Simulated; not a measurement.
# The honeycomb InP monolayer under a gate

How does the honeycomb InP monolayer take up charge from its gate?

Program: an electronic-structure code. Level of theory: plane-wave DFT, PBE-D3(BJ), built-in PAW. Results are calculated unless marked as measured.

### Step 1. Starting point

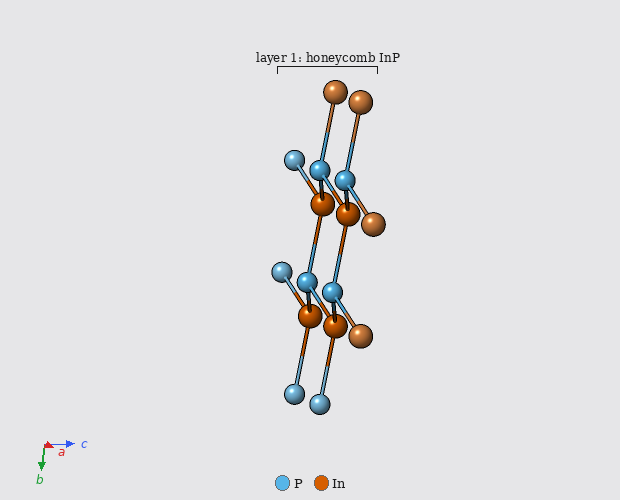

Start, viewed from the side, with the c axis across the page; phosphorus blue, indium orange. 2×2×1 cells are drawn. Some periodic images of atoms are drawn too.

The cell holds 2 atoms: 1 P and 1 In. Cell: a = 4.250 Å, b = 4.250 Å, c = 32.000 Å, α = 90.0°, β = 90.0°, γ = 120.0°. Vacuum lies along c.

### Step 2. Relaxing the slab

The starting cell is a guess, so the in-plane lattice and the atoms are relaxed first, with the slab cut off from its images along the normal.

File input.yaml:

```yaml
crystal:
  lattice:
    - [4.25, 0.0, 0.0]
    - [-2.125, 3.6806079661, 0.0]
    - [0.0, 0.0, 31.9999999995]
  atoms:
    - { symbol: P, position: [0.6666666667, 0.3333333333, 0.4921875] }
    - { symbol: In, position: [0.3333333333, 0.6666666667, 0.5078125] }
  periodic: [true, true, false]
kpoints:
  mp_grid: { grid: [12, 12, 1] }
hamiltonian:
  xc: pbe
  dispersion: d3bj
scf:
  occupations: { method: fermi_dirac, width: 0.05 }
  convergence: { dr2_threshold: 1.0e-09 }
relax:
  f_tol: 0.004
  max_steps: 90
  cell: {}
output:
  write_potential: true
  write_density: true
  volumetric_format: npy
```

Run with:

```sh
> dft run input.yaml --threads 4 --pin off --max-ram 16384MiB --backend cpu --events-out ev --progress --plain --runs-dir out
```

Numbers of over 12 decimals in the logs are rounded to 6 here.

Output:

```text
Warning: relax.cell: scf.convergence.dr2_threshold = 1e-9 eV is looser than the 1.81405895691e-10 eV advised for a relaxation that steers and ends on the stress (1e-10 eV for each atom of the cell: 2, times the square of relax.cell.stress_2d_tol = 0.05 N/m over 10.5 Å (the atoms' height at the walk's start and 5 Å past either face), 4.762e-2 GPa, over a crystal's default 0.05). What an SCF threshold leaves in a stress goes as its square root, and in the free energy as the threshold itself, and one threshold admits the most on a small cell: [figures from the program's tests cut] Set scf.convergence.dr2_threshold to 1.81405895691e-10 eV or tighter. [rest of the remark cut]
Engine: dft, x86_64-unknown-linux-gnu
Pseudopotentials: kind: paw
Pseudopotential: P, paw, valence charge 5, recommended cutoff 420 eV (normal), P.paw
Pseudopotential: In, paw, valence charge 13, recommended cutoff 420 eV (normal), In.paw
Functional definition: PBE
  parameter kappa = 0.804
  parameter beta = 0.066725
  exchange = pbe_x(kappa = kappa, mu = beta*pi^2/3)
  correlation = pbe_c(beta = beta)
Crystal: 2 atoms, lattice volume = 500.563 Å³
Basis set: ecut = 420 eV, 9737 PW (Γ), exchange–correlation on 60×60×432 points (8 copies of the dense FFT grid, shifted against one another)
Bands: 13, of which v1, the nominal top of the filled ones, is band 9 counted from 1 (8 counted from 0)
Symmetry: 6 space group operations
Space group: P3m1 (ITA 156), of the structure as read, at distance tolerance 7.9e-5 Å
k-points: 19 of 144 (time reversal used)
Non-local potential: P, projectors of the file, l = 0: 2, l = 1: 2, l = 2: 2
Non-local potential: In, projectors of the file, l = 0: 2, l = 1: 2, l = 2: 2, l = 3: 2
PAW form: soft (Blöchl's): semilocal exchange-correlation on the pseudo side does not see the compensation charge
PAW one-centre angular grid: P, 110 points (default); XC on 64 Gauss nodes
PAW one-centre angular grid: In, 590 points (default); XC on 64 Gauss nodes
Initial density: superposition of atomic densities (neutral atoms: chi_scale 0, normalization atom), corrected by the library's trained network
Initial wavefunctions: pseudopotential atomic-orbital guess
Functional: x = pbe(κ = 0.804, μ = 0.219515), c = pbe(β = 0.066725)
SCF iter   1: F=—  HF=-6353.385725 eV  |F-HF|=—  |Δ(HF+E_count)|=         —  Δρ=1.43e-3  dr2=1.66e-2  ethr=1.77e-3  ⟨swp⟩=11.0  Hψ=2341  notcnv=0
preconditioner: auto → none  [insulator: Δε(μ)=0.883 eV  Ē_g=13.777 eV  σ=0.050 eV  W_gap=1.00  n_scr=14 (ndim 8)  ℏωp=7.0 eV  f_vac=0.834  D(μ)=0.00/eV (n_scr^D=0)  ε∞_Penn≈1.3]
SCF iter   2: F=—  HF=-6353.385549 eV  |F-HF|=—  |Δ(HF+E_count)|=   1.76e-4  Δρ=4.94e-4  dr2=1.50e-3  ethr=9.25e-5  ⟨swp⟩=4.1  Hψ=728  notcnv=0
SCF iter   3: F=—  HF=-6353.386549 eV  |F-HF|=—  |Δ(HF+E_count)|=   1.00e-3  Δρ=2.02e-4  dr2=3.06e-4  ethr=8.36e-6  ⟨swp⟩=3.1  Hψ=555  notcnv=0
SCF iter   4: F=—  HF=-6353.386864 eV  |F-HF|=—  |Δ(HF+E_count)|=   3.15e-4  Δρ=6.58e-5  dr2=4.68e-5  ethr=1.70e-6  ⟨swp⟩=3.3  Hψ=525  notcnv=0
SCF iter   5: F=—  HF=-6353.386892 eV  |F-HF|=—  |Δ(HF+E_count)|=   2.76e-5  Δρ=3.97e-5  dr2=5.48e-5  ethr=2.60e-7  ⟨swp⟩=2.6  Hψ=446  notcnv=0
SCF iter   6: F=—  HF=-6353.386882 eV  |F-HF|=—  |Δ(HF+E_count)|=   9.96e-6  Δρ=9.50e-6  dr2=5.00e-7  ethr=2.60e-7  ⟨swp⟩=3.2  Hψ=423  notcnv=0
SCF iter   7: F=—  HF=-6353.386842 eV  |F-HF|=—  |Δ(HF+E_count)|=   3.94e-5  Δρ=3.59e-6  dr2=5.73e-8  ethr=2.78e-9  ⟨swp⟩=3.3  Hψ=519  notcnv=0
SCF iter   8: F=—  HF=-6353.386842 eV  |F-HF|=—  |Δ(HF+E_count)|=   1.46e-8  Δρ=9.09e-7  dr2=4.62e-9  ethr=3.18e-10  ⟨swp⟩=2.4  Hψ=449  notcnv=0
SCF iter   9: F=-6353.386842 eV  HF=-6353.386842 eV  |F-HF|=2.40e-10  |Δ(HF+E_count)|=   5.05e-9  Δρ=1.20e-7  dr2=1.49e-10  ethr=5.56e-12  ⟨swp⟩=11.6  Hψ=1838  notcnv=0
SCF 1 converged in 9 iterations: F = -6353.386842 eV  dr2 = 1.49e-10
  greatest PAW one-centre occupation: 0.982 electrons in one spin orbital (limit 2), on the In atom at site 1 (counted from 0), in its partial waves of l = 2
relax step   1: F+E_penalty+E_count = -6353.38684235 eV  Δ(F+E_penalty+E_count) = +0.000e0 eV  max|allowed force component| = 5.385e-2 eV/Å  Δτ_max = 0.0000 Å  P = -0.800 N/m  Ω = 500.563 Å³  fix = [c, alpha, beta]  reactions: c +0.000 N/m  (9 SCF iters, accepted)
Crystal: 2 atoms, lattice volume = 493.725 Å³
Basis set: ecut = 420 eV, 9593 PW (Γ), exchange–correlation on 60×60×432 points (8 copies of the dense FFT grid, shifted against one another)
Initial density: handed on by an earlier stage of this run
Initial wavefunctions: those handed on with the density
iter 1 solved again at ethr=6.73e-6 eV; its pass at ethr=3.10e-3 eV (dr2=1.21e-3 eV) is discarded
SCF iter   1: F=—  HF=-6353.394906 eV  |F-HF|=—  |Δ(HF+E_count)|=         —  Δρ=3.24e-4  dr2=1.35e-3  ethr=6.73e-6  ⟨swp⟩=3.4  Hψ=2212  notcnv=0
preconditioner: auto → none  [insulator: Δε(μ)=1.058 eV  Ē_g=13.834 eV  σ=0.050 eV  W_gap=1.00  n_scr=16 (ndim 8)  ℏωp=7.1 eV  f_vac=0.831  D(μ)=0.00/eV (n_scr^D=0)  ε∞_Penn≈1.3]
SCF iter   2: F=—  HF=-6353.394712 eV  |F-HF|=—  |Δ(HF+E_count)|=   1.93e-4  Δρ=2.13e-4  dr2=9.97e-4  ethr=6.73e-6  ⟨swp⟩=3.0  Hψ=455  notcnv=0
SCF iter   3: F=—  HF=-6353.394555 eV  |F-HF|=—  |Δ(HF+E_count)|=   1.57e-4  Δρ=8.56e-5  dr2=1.47e-4  ethr=5.54e-6  ⟨swp⟩=3.2  Hψ=434  notcnv=0
SCF iter   4: F=—  HF=-6353.394528 eV  |F-HF|=—  |Δ(HF+E_count)|=   2.72e-5  Δρ=4.01e-5  dr2=7.40e-6  ethr=8.17e-7  ⟨swp⟩=2.7  Hψ=411  notcnv=0
SCF iter   5: F=—  HF=-6353.394534 eV  |F-HF|=—  |Δ(HF+E_count)|=   6.57e-6  Δρ=1.06e-5  dr2=4.27e-7  ethr=4.11e-8  ⟨swp⟩=2.6  Hψ=410  notcnv=0
SCF iter   6: F=—  HF=-6353.394488 eV  |F-HF|=—  |Δ(HF+E_count)|=   4.58e-5  Δρ=1.80e-6  dr2=1.18e-8  ethr=2.37e-9  ⟨swp⟩=2.6  Hψ=428  notcnv=0
SCF iter   7: F=-6353.394488 eV  HF=-6353.394488 eV  |F-HF|=5.04e-10  |Δ(HF+E_count)|=   1.78e-8  Δρ=3.46e-7  dr2=5.10e-10  ethr=5.56e-12  ⟨swp⟩=10.1  Hψ=2169  notcnv=0
SCF 2 converged in 7 iterations: F = -6353.394488 eV  dr2 = 5.10e-10
relax step   2: F+E_penalty+E_count = -6353.39448839 eV  Δ(F+E_penalty+E_count) = -7.646e-3 eV  max|allowed force component| = 1.730e-2 eV/Å  Δτ_max = 0.0005 Å  P = -0.309 N/m  Ω = 493.725 Å³  energy of the carried Pulay correction = +1.615e-4 eV  fix = [c, alpha, beta]  reactions: c -0.000 N/m  (7 SCF iters, accepted)
Crystal: 2 atoms, lattice volume = 489.379 Å³
Basis set: ecut = 420 eV, 9437 PW (Γ), exchange–correlation on 60×60×432 points (8 copies of the dense FFT grid, shifted against one another)
iter 1 solved again at ethr=2.75e-6 eV; its pass at ethr=3.10e-3 eV (dr2=4.94e-4 eV) is discarded
SCF iter   1: F=—  HF=-6353.396018 eV  |F-HF|=—  |Δ(HF+E_count)|=         —  Δρ=2.06e-4  dr2=5.60e-4  ethr=2.75e-6  ⟨swp⟩=3.3  Hψ=2225  notcnv=0
preconditioner: auto → none  [insulator: Δε(μ)=1.138 eV  Ē_g=13.859 eV  σ=0.050 eV  W_gap=1.00  n_scr=16 (ndim 8)  ℏωp=7.1 eV  f_vac=0.831  D(μ)=0.00/eV (n_scr^D=0)  ε∞_Penn≈1.3]
SCF iter   2: F=—  HF=-6353.395945 eV  |F-HF|=—  |Δ(HF+E_count)|=   7.30e-5  Δρ=1.44e-4  dr2=4.58e-4  ethr=2.75e-6  ⟨swp⟩=3.1  Hψ=462  notcnv=0
SCF iter   3: F=—  HF=-6353.395871 eV  |F-HF|=—  |Δ(HF+E_count)|=   7.43e-5  Δρ=5.56e-5  dr2=6.15e-5  ethr=2.54e-6  ⟨swp⟩=3.2  Hψ=426  notcnv=0
SCF iter   4: F=—  HF=-6353.395863 eV  |F-HF|=—  |Δ(HF+E_count)|=   8.55e-6  Δρ=2.59e-5  dr2=3.15e-6  ethr=3.42e-7  ⟨swp⟩=2.7  Hψ=427  notcnv=0
SCF iter   5: F=—  HF=-6353.395866 eV  |F-HF|=—  |Δ(HF+E_count)|=   3.02e-6  Δρ=6.66e-6  dr2=1.42e-7  ethr=1.75e-8  ⟨swp⟩=2.8  Hψ=434  notcnv=0
SCF iter   6: F=—  HF=-6353.395819 eV  |F-HF|=—  |Δ(HF+E_count)|=   4.66e-5  Δρ=1.25e-6  dr2=6.76e-9  ethr=7.90e-10  ⟨swp⟩=2.7  Hψ=445  notcnv=0
SCF iter   7: F=-6353.395819 eV  HF=-6353.395819 eV  |F-HF|=3.32e-10  |Δ(HF+E_count)|=   6.47e-9  Δρ=2.09e-7  dr2=2.00e-10  ethr=5.56e-12  ⟨swp⟩=11.8  Hψ=1931  notcnv=0
SCF 3 converged in 7 iterations: F = -6353.395819 eV  dr2 = 2.00e-10
relax step   3: F+E_penalty+E_count = -6353.39581891 eV  Δ(F+E_penalty+E_count) = -1.331e-3 eV  max|allowed force component| = 4.124e-3 eV/Å  Δτ_max = 0.0012 Å  P = +0.019 N/m  Ω = 489.379 Å³  energy of the carried Pulay correction = +2.653e-4 eV  fix = [c, alpha, beta]  reactions: c +0.000 N/m  (7 SCF iters, accepted)
[...]
relax step   4: F+E_penalty+E_count = -6353.39582180 eV  Δ(F+E_penalty+E_count) = -2.890e-6 eV  max|allowed force component| = 2.179e-4 eV/Å  Δτ_max = 0.0009 Å  P = -0.000 N/m  Ω = 489.560 Å³  energy of the carried Pulay correction = +2.609e-4 eV  fix = [c, alpha, beta]  reactions: c -0.000 N/m  (7 SCF iters, accepted)
Initial wavefunctions: pseudopotential atomic-orbital guess (no wavefunctions were taken with the density)
iter 1 solved again at ethr=5.18e-7 eV; its pass at ethr=3.10e-3 eV (dr2=9.33e-5 eV) is discarded
SCF iter   1: F=—  HF=-6353.395601 eV  |F-HF|=—  |Δ(HF+E_count)|=         —  Δρ=1.17e-5  dr2=1.18e-7  ethr=5.18e-7  ⟨swp⟩=4.9  Hψ=3396  notcnv=0
eigensolver tolerance schedule: the retry pair's looser diagonalisation over-reported the residual by 792.40 of it (diagonalisation noise at 0.15 of the residual, at the tolerance the schedule requests for it); recorded, not acted on — ethr = c·dr2/N_el stays at c = 1.0e-1
preconditioner: auto → none  [insulator: Δε(μ)=1.139 eV  Ē_g=13.850 eV  σ=0.050 eV  W_gap=1.00  n_scr=16 (ndim 8)  ℏωp=7.1 eV  f_vac=0.832  D(μ)=0.00/eV (n_scr^D=0)  ε∞_Penn≈1.3]
SCF iter   2: F=—  HF=-6353.395559 eV  |F-HF|=—  |Δ(HF+E_count)|=   4.17e-5  Δρ=5.25e-6  dr2=2.41e-8  ethr=6.53e-10  ⟨swp⟩=3.6  Hψ=624  notcnv=0
SCF iter   3: F=—  HF=-6353.395559 eV  |F-HF|=—  |Δ(HF+E_count)|=   3.98e-8  Δρ=1.41e-6  dr2=1.02e-8  ethr=1.34e-10  ⟨swp⟩=3.0  Hψ=462  notcnv=0
SCF iter   4: F=—  HF=-6353.395560 eV  |F-HF|=—  |Δ(HF+E_count)|=   2.72e-9  Δρ=7.13e-7  dr2=1.37e-8  ethr=5.69e-11  ⟨swp⟩=2.5  Hψ=443  notcnv=0
SCF iter   5: F=—  HF=-6353.395559 eV  |F-HF|=—  |Δ(HF+E_count)|=   2.06e-9  Δρ=2.61e-7  dr2=1.01e-9  ethr=5.69e-11  ⟨swp⟩=2.9  Hψ=404  notcnv=0
SCF iter   6: F=-6353.395559 eV  HF=-6353.395559 eV  |F-HF|=5.46e-12  |Δ(HF+E_count)|=  6.73e-11  Δρ=6.74e-8  dr2=3.33e-11  ethr=5.56e-12  ⟨swp⟩=14.3  Hψ=2045  notcnv=0
SCF 5 converged in 6 iterations: F = -6353.395559 eV  dr2 = 3.33e-11
relax step   5: F+E_penalty+E_count = -6353.39555950 eV  Δ(F+E_penalty+E_count) = +2.623e-4 eV  max|allowed force component| = 2.816e-4 eV/Å  Δτ_max = 0.0000 Å  P = -0.001 N/m  Ω = 489.560 Å³  fix = [c, alpha, beta]  reactions: c -0.000 N/m  stress off target by 7.31e-4 N/m on what of the cell is left free  SCF on the basis re-selected at this cell (its energy is not comparable with the rows above)  (6 SCF iters)
basis re-selected at this cell: Δ(F+E_penalty+E_count) = +2.623e-4 eV, ΔP = -0.000 N/m vs the last step (what re-selecting the basis moved, of the pressure what is left beyond the Pulay correction that the steps carried, after the strain that the cell walked since its last selection, with what the two solves' SCF thresholds leave and, on support functions, any second-order correction that the steps lacked; it is no m [...]
SCF converged after 6 iterations
Free energy (F): -6353.395559 eV
Harris-Foulkes:  -6353.395559 eV  (|F-HF|=5.46e-12)
Internal energy: -6353.395559 eV  (E = F + TS)
E sigma→0 (E₀):  -6353.395559 eV
Entropy (-TS):   -0.000000 eV (-0.000 meV/atom)
Fermi energy:    -4.551674 eV
--- Per-component energies (eV) ---
  E_band       = -263.139743
  E_kinetic    = 310.911666
  E_local      = -15394.083768  (includes V_loc(G=0)·N_el)
  E_nonlocal   = 401.020408
  E_hartree    = 7443.861517
  E_xc         = -275.387255
  E_vxc        = -158.056666  (∫ρ·V_xc dr)
  E_paw        = -4724.113550  (= ΣΔE_a)
  E_vpaw       = -310.654442  (= ΣTr[D̂ρ^β])
  E_aug_tail   = 0.000029  (compensation charges beyond the density's cutoff)
  E_ewald      = 5884.654163
  E_disp       = -0.258771  (pairwise vdW)
  E_smearing   = -0.000000  (= −TS)
  E_closure    = -0.000000  (closes the sum)
  Σ components = -6353.395559   (vs F -6353.395559, Δ=0.00e0)
--- Forces (eV/Å), atoms counted from 1 ---
  atom   1  P      0.00000000    -0.00000000    -0.00028237
  atom   2  In    -0.00000000     0.00000000     0.00028090
  max |Σ_I F_I| component: 1.47e-6 eV/Å
--- 2D stress c σ (N/m, compression-positive) ---
       -0.000731       0.000000      -0.000000
        0.000000      -0.000731      -0.000000
       -0.000000      -0.000000      -0.000000
  P = ½ c Tr σ = -0.0007 N/m
--- Band table (eV; the first three rows and the last of 19) ---
  k-point 0: bands = [... 5 lower, -15.2429, -7.1270, -5.3322, -5.3322, -4.0173, -1.6233, -0.3565, -0.1661]
  k-point 1: bands = [... 5 lower, -15.1836, -7.1401, -5.9342, -5.4511, -3.4639, -1.5465, -0.3136, -0.2607]
  k-point 2: bands = [... 5 lower, -15.0094, -7.5257, -6.4536, -5.7417, -2.8514, -1.4434, -0.3273, -0.0333]
  k-point 18: bands = [... 5 lower, -13.7000, -10.3000, -8.0191, -5.1565, -3.0082, 0.2588, 0.3353, 1.6384]
  the weakly bound empty levels are not read free of the cell's end (no_gap_told)
--- Relaxed structure (4 steps of the walk, 4 accepted, 1 SCFs on fresh bases) ---
  F+E_penalty+E_count = -6353.39555950 eV   max|allowed force component| = 2.816e-4 eV/Å   (the final SCF, on the basis selected at the relaxed cell)
  cell:  # Å, volume = 489.5604 Å³
    - [4.203033, 0, 0]
    - [-2.101517, 3.639934, 0]
    - [0, 0, 31.9999999995]
  atoms:
    - { symbol: P, position: [0.666667, 0.333333, 0.492138] }
    - { symbol: In, position: [0.333333, 0.666667, 0.507862] }
```

Elapsed: 11 s, on 4 threads of Intel Xeon Platinum 8488C (Sapphire Rapids), shared host; peak memory 0.81 GiB.

Step by step:

| step | energy less that of the first step (eV) | largest force component (eV/Å) | volume (Å³) |
| --- | --- | --- | --- |
| 1 | 0.0000 | 0.0538 | 500.56 |
| 2 | -0.0076 | 0.0173 | 493.72 |
| 3 | -0.0090 | 0.0041 | 489.38 |
| 4 | -0.0090 | 0.0002 | 489.56 |
| 5* | -0.0087 | 0.0003 | 489.56 |

Relaxation steps marked * repeat the geometry before them on a plane-wave basis chosen anew for their cell, so energy and pressure can jump there.

Forces are held to the 6 operations that the run works with; a distortion that breaks them can't arise in this run.

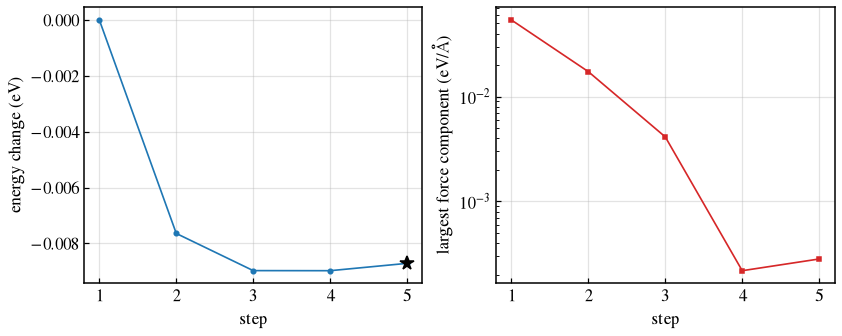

Energy and largest force along the relaxation. Stars mark steps on a basis chosen anew.

| cell as run | before | after | change |
| --- | --- | --- | --- |
| a (Å) | 4.250 | 4.203 | -1.1 % |
| b (Å) | 4.250 | 4.203 | -1.1 % |

Final coordinates:

```xyz
2
Lattice="4.2030 0.0000 0.0000 -2.1015 3.6399 0.0000 0.0000 0.0000 32.0000" Properties=species:S:1:pos:R:3
P     2.1015    1.2133   15.7484
In    0.0000    2.4266   16.2516
```

The lattice constant a goes from 4.250 to 4.203 Å.

(Part 1 of 4 ends here.)

[Logs are printed without paths, hosts, clocks, repeated set-up lines and the standing remarks that a program may print on its own settings, such as how far it seeks lower states.]

[Hosts, paths, dates, database ids (printed as entryN), source tags and the programs' standing remarks are cut or masked in the printed files.]

[Maps of the electrostatic potential energy from the program leave out the sawtooth potential of an applied field or a dipole correction, so their vacuum need not be flat; planar profiles and work functions include it.]
